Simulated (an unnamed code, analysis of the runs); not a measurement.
# (CH2)2 chain with nitrile ends, between Ag electrodes: current against bias, fitted and tested on a withheld row

System: (CH2)2 chain with nitrile ends, between Ag electrodes, 47 Ag, 2 N, 4 C and 4 H in the cell. Electrodes: Ag; the apex atoms were set 10.486 Å apart; the free molecule is N#CCCC#N. Cell as run: a = 8.803, b = 8.803, c = 24.526 Å, angles 90.0, 90.0, 60.0°, 57 atoms.

Method: DFT PBE, plane waves, PAW; relaxation of a junction, electrodes held but for their tips; Landauer integrals over the computed T(E), interpolated linearly between its energies (unnamed code). The program's warnings: lead step over 25 meV and xc potential rough in thin density. Semilocal functionals put a molecule's frontier levels too near the Fermi level, so conductances off resonance usually come out too high. The mesh of 4 × 4 points across the current is coarse: where the lead's channel count steps, T(E) can show bumps that belong to the mesh. A cell with an odd number of electrons ran without spin; a level of the scatterer near the Fermi level could split if spin were allowed.

Current from the zero-bias T(E). The two levels move by half the bias each and T(E) is held rigid.

Results; the value marked ? is withheld:

| bias (V) | current (μA) |
| --- | --- |
| 0 | 0.0000 |
| 0.1 | 0.0106 |
| 0.2 | 0.0219 |
| 0.3 | 0.0348 |
| 0.4 | 0.0503 |
| 0.5 | 0.0694 |
| 0.6 | ? |
| 0.7 | 0.1144 |
| 0.8 | 0.1422 |

Q: What current should the row at bias = 0.6 V hold? Fit a suitable law to the other rows.

**Law.** With a transmission fixed at zero bias and a window split evenly, the current is odd in the bias: the first term is the conductance and the next ones follow the change of the transmission across the window. In symbols, I = c1 V + c3 V³ + c5 V⁵, with current in μA.

**Fit.** Least squares on 7 rows gives c1 = 0.103965, c3 = 0.147005 and c5 = -0.050016.

| bias (V) | computed | fit | computed − fit |
| --- | --- | --- | --- |
| 0.1 | 0.0106 | 0.01054 | 0.00006 |
| 0.2 | 0.0219 | 0.02195 | -0.00005 |
| 0.3 | 0.0348 | 0.03504 | -0.00024 |
| 0.4 | 0.0503 | 0.05048 | -0.00018 |
| 0.5 | 0.0694 | 0.06880 | 0.00060 |
| 0.7 | 0.1144 | 0.11479 | -0.00039 |
| 0.8 | 0.1422 | 0.14205 | 0.00015 |

In this fit the linear term is a conductance of 0.00134 G₀ (G₀ = 77.48 μS).

**Prediction.** At bias = 0.6 V the law predicts 0.09024 μA. The computed value is 0.0913 μA, 0.00106 above the prediction (1.2 % of it). The row lies between fitted rows, so this is an interpolation. The miss is 3.5 times the rms residual of the fit, 0.00030.

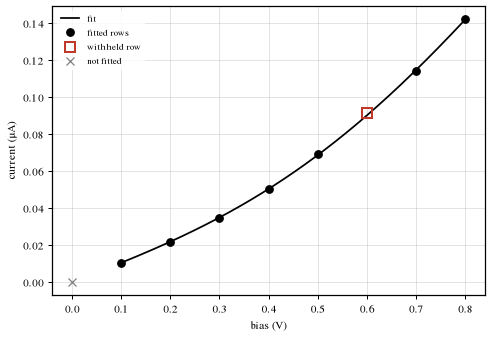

The rows, the fitted law and the withheld row.

Measured cost: 2.8 min on 1 × NVIDIA GB200 (shared by up to 2 runs) with 16 threads of Arm Neoverse V2, shared host (unnamed code, SCF, transmission and DOS, PBE, Ag47H4C4N2, 57 atoms, k-mesh 4×4×1, cutoff 420 eV).

[Hosts, paths, dates, database ids (printed as entryN), source tags and the programs' standing remarks are cut or masked in the printed files.]
